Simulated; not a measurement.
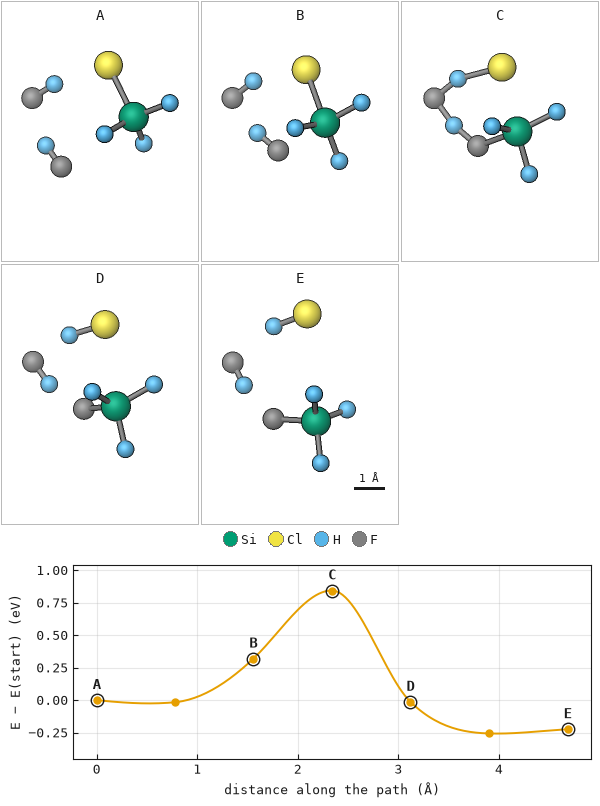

A nudged-elastic-band calculation for SiH$_{5}$ClF$_{2}$. Images are numbered from 0 (start) to 6 (end). Frames A to E are images 0, 2, 3, 4, 6. Style: ball-and-stick. Shown at a tilt.

All numbers below come from RKS PBE0-D4/def2-SVP.

The input:
```yaml
crystal:
  periodic: [false, false, false]
  atoms:
    - {symbol: Si, position_ang: [0.046195, 1.260827, -0.827881]}
    - {symbol: Cl, position_ang: [1.773643, 0.182688, -0.343755]}
    - {symbol: H, position_ang: [-0.852494, 0.354011, -1.565385]}
    - {symbol: H, position_ang: [-0.531197, 1.769229, 0.429658]}
    - {symbol: H, position_ang: [0.525013, 2.365222, -1.688880]}
    - {symbol: H, position_ang: [-0.969271, -1.454427, 1.139544]}
    - {symbol: F, position_ang: [-1.649005, -0.845113, 0.936546]}
    - {symbol: H, position_ang: [1.074867, -1.489880, 0.727817]}
    - {symbol: F, position_ang: [0.582450, -2.142557, 1.192437]}
basis:
  gaussian: {orbitals: def2-SVP}
hamiltonian: {xc: pbe0, dispersion: d4}
neb:
  images: 5
  climbing: true
  max_iterations: 40
  initial_path: idpp
  final_atoms:
    - {symbol: Si, position_ang: [-0.734110, 1.244252, -0.508992]}
    - {symbol: Cl, position_ang: [2.197846, -1.100845, -0.768642]}
    - {symbol: H, position_ang: [-0.707981, 0.526332, -1.798847]}
    - {symbol: H, position_ang: [-1.870995, 2.188934, -0.436791]}
    - {symbol: H, position_ang: [0.546304, 1.913559, -0.205142]}
    - {symbol: H, position_ang: [-0.287359, -1.253928, 1.320768]}
    - {symbol: F, position_ang: [-1.001476, 0.143707, 0.659331]}
    - {symbol: H, position_ang: [1.593070, -1.681594, 0.215559]}
    - {symbol: F, position_ang: [0.264901, -1.980416, 1.522855]}
```

Run as
```bash
dft run in.yaml --threads 4 --pin off --events-out ev --progress --plain --max-ram 9574MiB
```

**Describe the mechanism and the energy profile.**

The highest point, image 3, lies 0.84 eV above the start and 1.07 eV above the end; the end is at −0.22 eV relative to the start. Image 5 lies below both ends, at −0.26 eV, so an end isn't at the bottom of its valley. Breaking: 2 F–H (0.94 → 1.70–1.89 Å), Cl–Si (2.09 → 3.76 Å). Forming: Cl–H (2.11 → 1.29 Å), F–H (1.70 → 0.93 Å), F–Si (3.23 → 1.63 Å). The band converged in 14 iterations. The largest component of the band force went from 3.6 to 0.039 eV/Å. The climbing image converged on the top of the path. The largest force component is 0.23 eV/Å at the start and 0.65 eV/Å at the end; unless such forces sit on atoms held in place, that end is no minimum, and the barrier measured from it can be far off.

The run took 2.3 min on 4 threads of Intel Xeon @ 2.70GHz (shared host).
